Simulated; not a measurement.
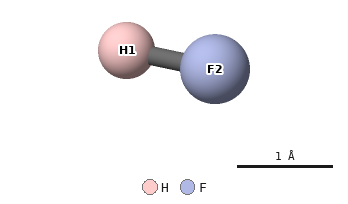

HF, before the relaxation. The picture is a ball-and-stick view, seen at a tilt.

It is one of the separated products of a reaction.

Theory: RKS PBE0-D4/def2-TZVP.

Input
```yaml
crystal:
  periodic: [false, false, false]
  atoms:
    - {symbol: H, position_ang: [0.201573, -1.219856, 1.146818]}
    - {symbol: F, position_ang: [-0.022960, -0.987789, 2.100685]}
basis:
  gaussian: {orbitals: def2-TZVP}
hamiltonian: {xc: pbe0, dispersion: d4}
relax: {f_tol: 0.005, max_steps: 200}
```

Launched with:
```bash
dft run in.yaml --threads 4 --pin off --events-out ev --progress --plain --max-ram 9574MiB
```

What does the optimiser find from here?

The energy falls by 0.188 eV in 4 geometry steps. The largest force component goes from 3.7 to 0.00082 eV/Å. The largest moves after the best rigid fit, 0.043 Å, are those of H1 and F2. By element the largest moves are H 0.043 Å, F 0.043 Å. Among the contacts that change: H1–F2 1.007 → 0.920 Å. Cost: 0.6 s on 4 threads of Arm Neoverse V1, on a shared host.

Step by step:

```json
{"step": "0", "E − E(0), eV": "0.0000", "largest force component, eV/Å": "3.6867"}
{"step": "1", "E − E(0), eV": "-0.1738", "largest force component, eV/Å": "1.1610"}
{"step": "2", "E − E(0), eV": "-0.1866", "largest force component, eV/Å": "0.3277"}
{"step": "3", "E − E(0), eV": "-0.1875", "largest force component, eV/Å": "0.0676"}
{"step": "4", "E − E(0), eV": "-0.1876", "largest force component, eV/Å": "0.0008"}
```

Final geometry:

```xyz
2

H     0.1919   -1.2098    1.1880
F    -0.0133   -0.9978    2.0595
```
